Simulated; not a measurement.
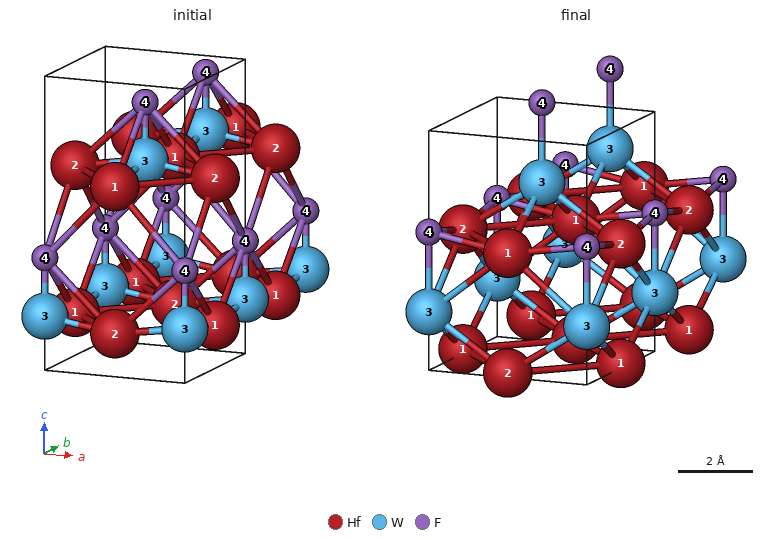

The structure of crystalline Hf2WF (a generated structure, set up in I4mm) (coarse preliminary run) before (left) and after (right) a relaxation, at one scale.

A ball-and-stick model of the conventional cell (2 times the calculation's cell), repeated 1 × 2 × 1 with one cell outlined, seen slightly off an axis. Lengths and directions refer to the drawn axes.

Method: DFT PBE, scalar-relativistic, plane waves, PAW.

Input
```yaml
crystal:
  lattice:
    - [-2.079304, 2.079304, 4.10444714]
    - [2.079304, -2.079304, 4.10444714]
    - [2.079304, 2.079304, -4.10444714]
  atoms:
    - { symbol: Hf, position: [0.64649352, 0.14649352, 0.5] }
    - { symbol: Hf, position: [0.14649352, 0.64649352, 0.5] }
    - { symbol: W, position: [0.18412546, 0.18412546, 0.0] }
    - { symbol: F, position: [0.38263073, 0.38263073, 0.0] }
basis:
  ecutwfc: 420
kpoints:
  mp_grid: { grid: [6, 6, 6] }
hamiltonian:
  xc: pbe
scf:
  occupations: { method: gaussian, width: 0.1 }
  lower_state_search: "off"
output:
  forces: true
  stress: true
  eigenvalues: true
relax:
  adjacent_minimum: "off"
  f_tol: 0.04
  max_steps: 70
  cell: { stress_tol: 0.4 }
```

Run as
```bash
dft run input.yaml --threads 1 --pin off --max-ram 2560MiB --backend cpu --events-out ev --progress --plain --runs-dir out
```

**Describe what moved and what it gained.**

After 14 accepted moves (16 points after the start) the energy has fallen by 3990 meV per atom. The largest force component goes from 19 to 0.015 eV/Å. The pressure goes from 103.19 to 0.20 GPa. At 2 points the geometry stayed and the basis and grid were re-selected for the new cell (energy shift of 17.4 meV per atom at most each time). The largest move relative to the cell is that of F4, 1.30 Å along +c. Largest moves by element: F 1.30 Å, Hf 0.85 Å, W 0.40 Å. The drawn cell changes as follows: a = b 4.159 → 4.688 Å (+12.7 %), c 8.209 → 6.687 Å (−18.5 %); the volume changes by +3.5 %. Among the contacts that change: Hf1–F4 2.843 → 4.406 Å, Hf1–W3 4.328 → 2.979 Å, Hf1–Hf2 4.104 → 3.344 Å, Hf1–W3 (another image) 2.102 → 2.786 Å. Bond angles that change, for instance: W3–Hf1–W3 163.1° → 114.6°, Hf1–W3–Hf1 163.1° → 114.6°, Hf1–W3–F4 98.5° → 122.7°. The space group stays I4mm (No. 107).

Cost: the PBE cell relaxation behind this (4 atoms in its input) needed 1.8 min (wall time) on one thread of AMD EPYC 9R14 (Zen 4), with a peak memory of 0.45 GiB. The host was shared with other jobs. The program was a development build.
